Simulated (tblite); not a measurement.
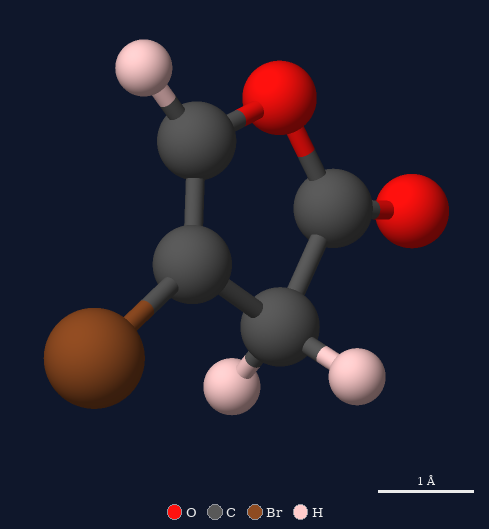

This is the input geometry for a relaxation of C4H3BrO2. A ball-and-stick model, seen from a free direction.

Level of theory: GFN2-xTB geometry optimisation, gas phase (tblite).

```xyz
10

O    -2.3760    0.6880   -0.2853
C    -1.1786    0.5403   -0.1939
C    -0.5065   -0.7902    0.1471
C     0.8889   -0.3443    0.1159
Br    2.2599   -1.5183    0.4639
C     0.9412    0.9364   -0.1597
O    -0.2658    1.5620   -0.3642
H    -0.8265   -1.1232    1.1364
H    -0.7312   -1.5217   -0.6358
H     1.8036    1.5758   -0.2469
```

> Predict the outcome.

After 18 geometry steps the energy has fallen by 4.48 kcal/mol. The atom that moves furthest after the best rigid fit is Br5 (0.084 Å). Largest moves by element: Br 0.084 Å, O 0.069 Å, H 0.052 Å, C 0.043 Å. Among the contacts that change: C4–Br5 1.838 → 1.872 Å, C3–C4 1.465 → 1.492 Å, C4–C6 1.311 → 1.333 Å, O1–C2 1.210 → 1.191 Å. Bond angles that change, for instance: C2–O7–C6 103.0° → 109.4°, H8–C3–H9 112.6° → 107.4°, O1–C2–C3 123.9° → 128.6°.

History of the run:

```
step  E − E(0), kcal/mol
   0                0.00
   1               -1.29
   2               -3.21
   3               -3.76
   4               -4.13
   5               -4.25
   6               -4.31
   7               -4.38
   8               -4.43
   9               -4.45
  10               -4.45
  11               -4.46
  12               -4.46
  13               -4.47
  14               -4.47
  15               -4.47
  16               -4.47
  17               -4.47
  18               -4.48
```

Final geometry:

```xyz
10

O    -2.3866    0.7540   -0.3040
C    -1.2210    0.5375   -0.1903
C    -0.5260   -0.7775    0.1417
C     0.9053   -0.3556    0.1270
Br    2.3433   -1.5067    0.4635
C     0.9712    0.9443   -0.1584
O    -0.2663    1.4971   -0.3502
H    -0.8580   -1.1555    1.1115
H    -0.7631   -1.5387   -0.6051
H     1.8102    1.6060   -0.2582
```

The end point in the same view:

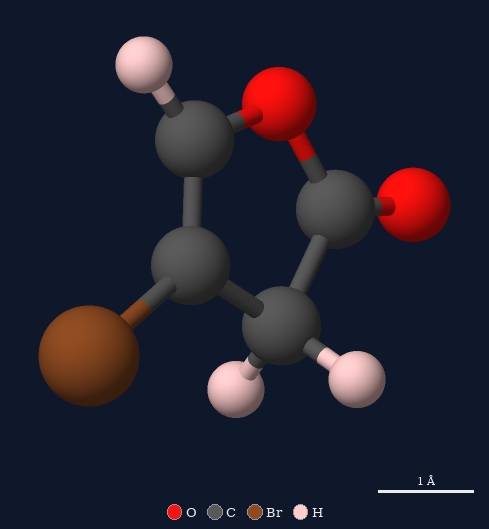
